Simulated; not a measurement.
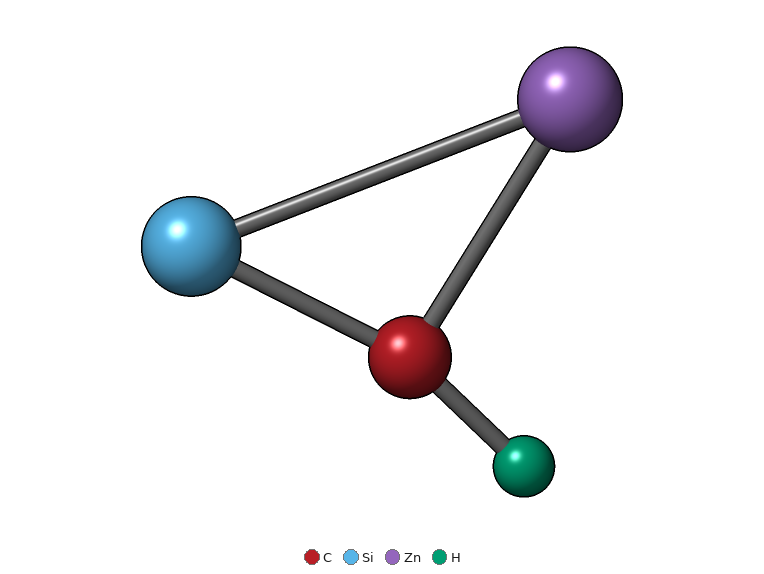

The species is neutral and a spin doublet. The computed structure is the end point of a PBE0-D4/def2-TZVP optimisation. No frequency run is at hand to confirm it as a minimum. Method: UKS PBE0-D4/def2-TZVPP.

Predict the main results.

The species is CHSiZn.
- HOMO energy (Kohn–Sham orbital): −5.53 eV
- ⟨S²⟩ of the determinant: 0.755

Time and hardware: the PBE0-D4/def2-TZVPP run behind this (4 atoms in its input) needed 4.3 s on 2 threads of Arm Neoverse V2. The host was shared, so the time is rough. The program was a development build.
